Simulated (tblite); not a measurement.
# C3H8O3SSi: geometry relaxation

System: C3H8O3SSi, SMILES O=S1(=O)C[C@H]([SiH3])CO1.
Method: GFN2-xTB geometry optimisation, gas phase (tblite 0.8.0).

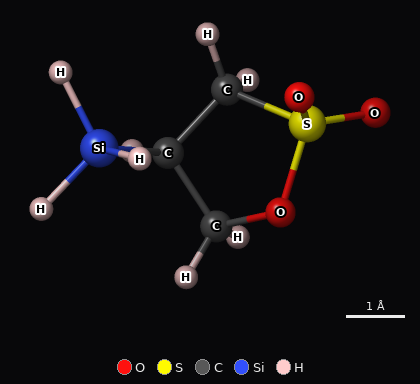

Figure 1. The starting structure (ball-and-stick view, seen at a tilt). Bond lengths as drawn: C–C 1.51 to 1.54 Å, C–H 1.09 to 1.11 Å, C–O 1.43 Å, C–S 1.79 Å, C–Si 1.88 Å, H–Si 1.47 to 1.49 Å and O–S 1.44 to 1.62 Å.

### Results in brief

```csv
quantity,value
outcome,converged
total energy,−753.5317 eV
hardware,"1 CPU thread, shared host"
wall time,1.1 s
peak memory,1.2 GiB
```

### Input file
```
{"job": {"xc": "GFN2-xTB", "basis": "xTB", "kind": "relax"}, "charge": 0, "multiplicity": 1}
O     -1.549300     0.782600     1.922800
S     -1.790700    -0.009200     0.731600
O     -2.999600    -0.751000     0.509800
C     -0.391900    -1.101900     0.492500
C      0.553300    -0.376000    -0.441300
Si     1.828500     0.723100     0.405100
C     -0.386400     0.392800    -1.383000
O     -1.445900     0.896100    -0.572100
H      0.042300    -1.374700     1.472800
H     -0.786800    -2.014700     0.026300
H      1.135600    -1.102500    -1.027200
H      2.601500    -0.108800     1.366600
H      2.748400     1.271500    -0.609400
H      1.174000     1.837600     1.114400
H      0.086200     1.228300    -1.908300
H     -0.827000    -0.284200    -2.111900
```

The first line tells a small driver script what to run in tblite; the rest is the geometry in Å.

Command:
```bash
OMP_NUM_THREADS=1 python <driver script> task.json out
```

### Log
```
step      E/eV     max force
  0    -753.26169    1.537
  1    -753.36228    1.150
  2    -753.42237    0.707
  3    -753.44226    0.346
  4    -753.45115    0.195
  5    -753.45676    0.187
  6    -753.46269    0.204
  7    -753.46883    0.175
  8    -753.47328    0.161
  9    -753.47625    0.141
 10    -753.47882    0.121
 11    -753.48199    0.136
 12    -753.48581    0.155
 13    -753.48979    0.172
 14    -753.49360    0.154
 15    -753.49736    0.153
 16    -753.50103    0.144
 17    -753.50419    0.157
 18    -753.50679    0.166
 19    -753.50928    0.135
 20    -753.51194    0.138
 21    -753.51449    0.131
 22    -753.51658    0.122
 23    -753.51826    0.113
 24    -753.51991    0.133
 25    -753.52170    0.108
 26    -753.52330    0.116
 27    -753.52458    0.084
 28    -753.52574    0.102
 29    -753.52697    0.095
 30    -753.52804    0.070
 31    -753.52863    0.051
 32    -753.52889    0.047
 33    -753.52908    0.040
 34    -753.52934    0.038
 35    -753.52934    0.038
 36    -753.52947    0.028
 37    -753.52961    0.024
 38    -753.52967    0.024
 39    -753.52989    0.030
 40    -753.53007    0.040
 41    -753.53021    0.032
 42    -753.53030    0.028
 43    -753.53039    0.035
 44    -753.53050    0.032
 45    -753.53059    0.018
 46    -753.53067    0.018
 47    -753.53073    0.024
 48    -753.53079    0.032
 49    -753.53085    0.027
 50    -753.53089    0.018
 51    -753.53093    0.013
 52    -753.53096    0.017
 53    -753.53100    0.021
 54    -753.53104    0.018
 55    -753.53109    0.018
 56    -753.53113    0.015
 57    -753.53116    0.016
 58    -753.53120    0.015
 59    -753.53124    0.020
 60    -753.53129    0.018
 61    -753.53133    0.017
 62    -753.53138    0.017
 63    -753.53141    0.017
 64    -753.53145    0.017
 65    -753.53149    0.014
 66    -753.53152    0.015
 67    -753.53156    0.015
 68    -753.53160    0.018
 69    -753.53163    0.015
 70    -753.53166    0.010
 71    -753.53167    0.008
 72    -753.53168    0.006
 73    -753.53168    0.006
 74    -753.53169    0.005
 75    -753.53169    0.007
 76    -753.53170    0.007
 77    -753.53170    0.004
```

### Trajectory as extended XYZ (Å, eV, eV/Å), 7 of the 12 frames kept, from step=0 to step=77
```
16
Properties=species:S:1:pos:R:3:forces:R:3 step=0 energy=-753.26169
O    -1.5493    0.7826    1.9228   -0.8880  -0.6260  -1.0870
S    -1.7907   -0.0092    0.7316    1.0870   0.2280   0.2560
O    -2.9996   -0.7510    0.5098    0.2250   0.7240   0.4460
C    -0.3919   -1.1019    0.4925    0.7410  -1.2360   0.3310
C     0.5533   -0.3760   -0.4413    0.0050  -0.3040  -0.4060
Si    1.8285    0.7231    0.4051    0.2300   0.7510   0.9080
C    -0.3864    0.3928   -1.3830   -0.4070  -0.1530   0.7950
O    -1.4459    0.8961   -0.5721   -0.0740   0.5760  -0.3020
H     0.0423   -1.3747    1.4728   -0.2370   0.3040  -0.5100
H    -0.7868   -2.0147    0.0263   -0.0200   0.2140   0.1300
H     1.1356   -1.1025   -1.0272   -0.2540  -0.0150  -0.0470
H     2.6015   -0.1088    1.3666   -0.2180   0.1300  -0.3020
H     2.7484    1.2715   -0.6094   -0.1440  -0.1490   0.0130
H     1.1740    1.8376    1.1144    0.1310  -0.2520  -0.1560
H     0.0862    1.2283   -1.9083   -0.0810  -0.0270   0.2180
H    -0.8270   -0.2842   -2.1119   -0.0960  -0.1650  -0.2880
16
Properties=species:S:1:pos:R:3:forces:R:3 step=14 energy=-753.49360
O    -1.5487    0.7922    1.8912    0.0290  -0.0760   0.0920
S    -1.7033    0.0038    0.7125    0.0140   0.0730   0.0350
O    -2.9573   -0.6468    0.5057    0.0090   0.0010   0.0090
C    -0.3334   -1.1683    0.4793   -0.0480  -0.0380   0.0270
C     0.5629   -0.4143   -0.4729   -0.0090  -0.1130   0.0020
Si    1.7514    0.7538    0.4533    0.0500   0.0740   0.0730
C    -0.3935    0.3766   -1.3670    0.0380  -0.0710  -0.0260
O    -1.3681    0.9674   -0.5460    0.0690   0.0560  -0.0900
H     0.1003   -1.3743    1.4528   -0.0150   0.0500  -0.0230
H    -0.7749   -2.0747    0.0692   -0.0120   0.0500  -0.0520
H     1.1317   -1.1016   -1.1024    0.0380  -0.0730  -0.0190
H     2.5256   -0.0976    1.3557    0.0050  -0.0590   0.0820
H     2.6442    1.2481   -0.5939    0.0670   0.1000  -0.0960
H     1.1091    1.8492    1.1517   -0.1010   0.0130   0.0230
H     0.1257    1.1762   -1.9007   -0.0560   0.0300  -0.0150
H    -0.8794   -0.2807   -2.0999   -0.0780  -0.0180  -0.0230
16
Properties=species:S:1:pos:R:3:forces:R:3 step=28 energy=-753.52574
O    -1.4533    0.7537    1.9453    0.0090   0.0370   0.0150
S    -1.6331    0.0432    0.7222   -0.0230  -0.0100   0.0050
O    -2.9142   -0.5369    0.4748   -0.0050   0.0110  -0.0210
C    -0.3230   -1.1852    0.4600    0.0550  -0.0010  -0.0490
C     0.5866   -0.4611   -0.5040    0.0190   0.0880  -0.0490
Si    1.7012    0.7642    0.4544    0.0140   0.0280   0.0260
C    -0.3743    0.3456   -1.3788   -0.0160  -0.0160  -0.0030
O    -1.2329    1.0358   -0.5011   -0.0070  -0.0310   0.0050
H     0.1154   -1.3924    1.4307   -0.0190  -0.0560  -0.0390
H    -0.7974   -2.0697    0.0422   -0.0300  -0.0120   0.0270
H     1.1582   -1.1577   -1.1247   -0.0330   0.0270   0.0390
H     2.4515   -0.0720    1.3935    0.0680  -0.0260   0.0250
H     2.5883    1.3526   -0.5563    0.0050  -0.0080  -0.0040
H     0.9551    1.7940    1.1506   -0.0290   0.0330   0.0140
H     0.1308    1.1021   -1.9847    0.0190  -0.0730   0.0010
H    -0.9664   -0.3073   -2.0355   -0.0280   0.0090   0.0070
16
Properties=species:S:1:pos:R:3:forces:R:3 step=42 energy=-753.53030
O    -1.4438    0.7605    1.9478    0.0080   0.0060  -0.0100
S    -1.6265    0.0495    0.7249    0.0020   0.0000  -0.0170
O    -2.9106   -0.5226    0.4733    0.0050   0.0080   0.0040
C    -0.3232   -1.1879    0.4515   -0.0100   0.0050  -0.0030
C     0.5898   -0.4565   -0.5032    0.0060   0.0070   0.0100
Si    1.6961    0.7710    0.4660    0.0170   0.0150   0.0080
C    -0.3768    0.3363   -1.3806   -0.0040   0.0010   0.0060
O    -1.2215    1.0404   -0.4999   -0.0080   0.0030   0.0080
H     0.1132   -1.4222    1.4161   -0.0090  -0.0240  -0.0110
H    -0.8154   -2.0578    0.0224    0.0030  -0.0100   0.0050
H     1.1715   -1.1500   -1.1152   -0.0120  -0.0010  -0.0060
H     2.4722   -0.0614    1.3922    0.0020  -0.0060   0.0010
H     2.5825    1.3601   -0.5454   -0.0020   0.0100  -0.0090
H     0.9419    1.7959    1.1624   -0.0040   0.0080   0.0130
H     0.1275    1.0753   -2.0061    0.0040  -0.0090  -0.0010
H    -0.9845   -0.3217   -2.0176    0.0020  -0.0130   0.0020
16
Properties=species:S:1:pos:R:3:forces:R:3 step=49 energy=-753.53085
O    -1.4380    0.7655    1.9442   -0.0010  -0.0020  -0.0070
S    -1.6261    0.0515    0.7237    0.0030  -0.0020  -0.0030
O    -2.9114   -0.5198    0.4766    0.0030   0.0140   0.0110
C    -0.3261   -1.1893    0.4494    0.0060   0.0020  -0.0050
C     0.5907   -0.4537   -0.4989   -0.0020  -0.0030  -0.0060
Si    1.6971    0.7764    0.4707   -0.0160  -0.0160  -0.0140
C    -0.3764    0.3338   -1.3807    0.0000  -0.0040   0.0050
O    -1.2234    1.0400   -0.5038   -0.0010  -0.0050   0.0050
H     0.1081   -1.4358    1.4118   -0.0080   0.0030   0.0000
H    -0.8196   -2.0558    0.0137    0.0040   0.0050  -0.0040
H     1.1739   -1.1461   -1.1112    0.0000   0.0010   0.0040
H     2.4766   -0.0597    1.3907    0.0080  -0.0040   0.0020
H     2.5747    1.3634   -0.5500    0.0000   0.0160   0.0050
H     0.9486    1.7995    1.1765   -0.0040   0.0030   0.0010
H     0.1264    1.0697   -2.0112    0.0000  -0.0080   0.0070
H    -0.9826   -0.3307   -2.0130    0.0080   0.0000  -0.0010
16
Properties=species:S:1:pos:R:3:forces:R:3 step=63 energy=-753.53141
O    -1.4163    0.7715    1.9399    0.0070   0.0150   0.0040
S    -1.6221    0.0553    0.7238   -0.0080   0.0070   0.0080
O    -2.9155   -0.5043    0.4945   -0.0040  -0.0060  -0.0050
C    -0.3313   -1.1926    0.4455    0.0070   0.0010  -0.0020
C     0.5914   -0.4566   -0.4966    0.0040   0.0020  -0.0030
Si    1.6918    0.7781    0.4744   -0.0030   0.0000   0.0020
C    -0.3727    0.3274   -1.3841   -0.0010  -0.0050   0.0010
O    -1.2248    1.0343   -0.5125    0.0050   0.0070  -0.0050
H     0.0959   -1.4457    1.4092    0.0050  -0.0020  -0.0030
H    -0.8274   -2.0534    0.0018    0.0030  -0.0010   0.0030
H     1.1798   -1.1497   -1.1029   -0.0010   0.0020  -0.0080
H     2.4878   -0.0598    1.3799   -0.0050   0.0050  -0.0030
H     2.5575    1.3898   -0.5432   -0.0090  -0.0090   0.0020
H     0.9421    1.7928    1.1913   -0.0030  -0.0110   0.0040
H     0.1312    1.0616   -2.0155    0.0010  -0.0020   0.0120
H    -0.9751   -0.3398   -2.0169    0.0020  -0.0030  -0.0060
16
Properties=species:S:1:pos:R:3:forces:R:3 step=77 energy=-753.53170
O    -1.4038    0.7833    1.9353   -0.0010  -0.0010  -0.0010
S    -1.6184    0.0598    0.7247    0.0030   0.0000  -0.0010
O    -2.9146   -0.4980    0.5061    0.0030   0.0000  -0.0010
C    -0.3316   -1.1932    0.4446   -0.0030   0.0010   0.0020
C     0.5920   -0.4591   -0.4975   -0.0030   0.0000   0.0000
Si    1.6859    0.7775    0.4775    0.0020   0.0010   0.0010
C    -0.3700    0.3244   -1.3873   -0.0020   0.0010  -0.0010
O    -1.2254    1.0315   -0.5191   -0.0010  -0.0010   0.0000
H     0.0971   -1.4492    1.4068    0.0000   0.0010   0.0000
H    -0.8313   -2.0521    0.0013    0.0010   0.0000   0.0010
H     1.1815   -1.1516   -1.1034    0.0000   0.0000   0.0010
H     2.4914   -0.0595    1.3750   -0.0010  -0.0010  -0.0010
H     2.5415    1.3991   -0.5419    0.0000   0.0010   0.0010
H     0.9303    1.7791    1.2056    0.0030  -0.0010   0.0010
H     0.1369    1.0592   -2.0154    0.0000   0.0020   0.0010
H    -0.9691   -0.3423   -2.0239    0.0000  -0.0020  -0.0010
```

Hardware: one thread of Intel Xeon Platinum 8259CL. The machine was shared with other jobs.
